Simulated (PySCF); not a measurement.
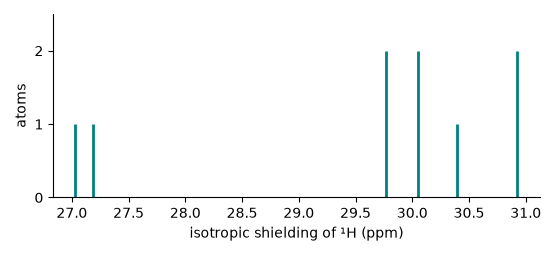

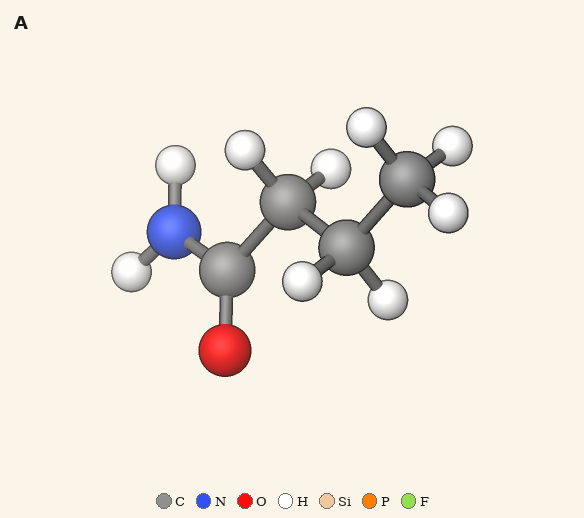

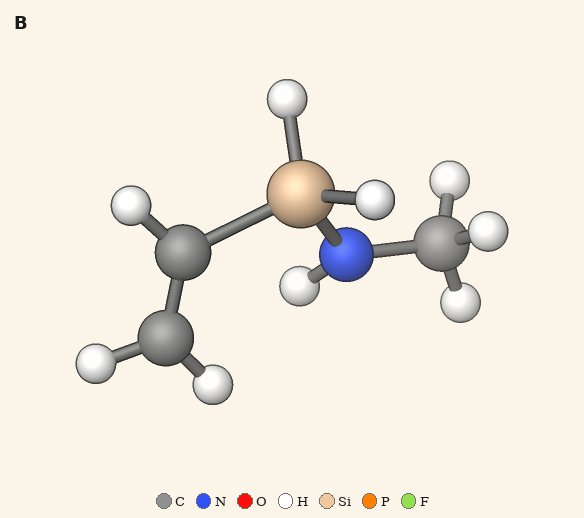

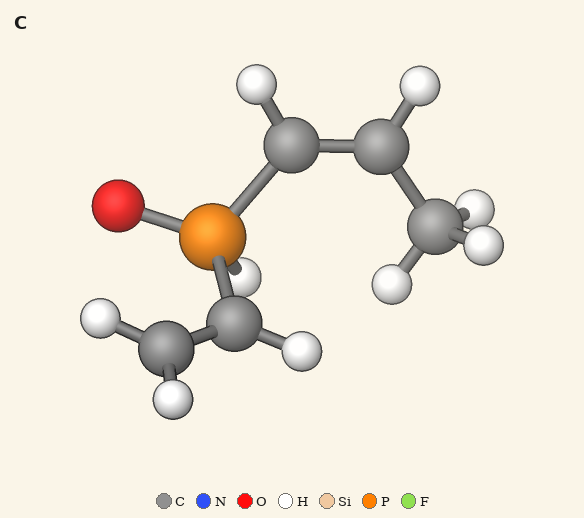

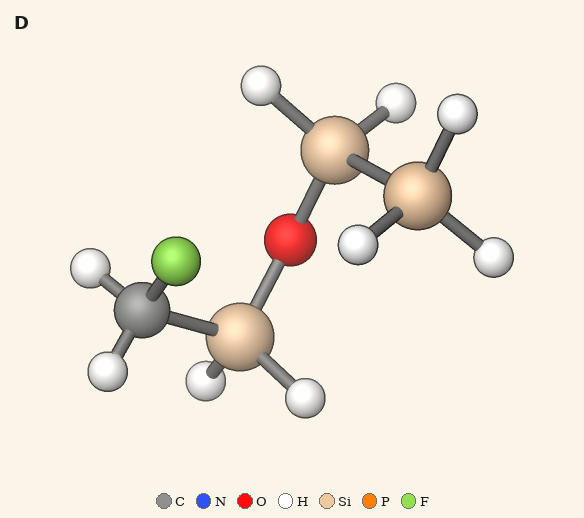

The sticks are computed shieldings of one of the molecules, for one fixed geometry (GFN2-xTB) with near-equal lines merged to their mean. Low shielding means a high chemical shift. Method: GIAO PBE0/pcSseg-1 NMR shielding, non-relativistic, gas phase (PySCF 2.14.0).

> Match the spectrum to a structure.

A, `CCCC(N)=O`. Its 9 H atoms give lines at 27.03, 27.19, 29.77 (2 atoms), 30.05 (2 atoms), 30.39, 30.93 (2 atoms) ppm.

The geometry is semi-empirical. Around P such bond lengths and angles can be off by a tenth of an ångström or more and by several degrees, and values that hang on the shape move with them.

Run times: 4 timed runs behind this (PBE0/pcSseg-1 NMR shielding; inputs of 14 to 16 atoms) took 9 to 66 s of wall time each, on one thread (processor not recorded).
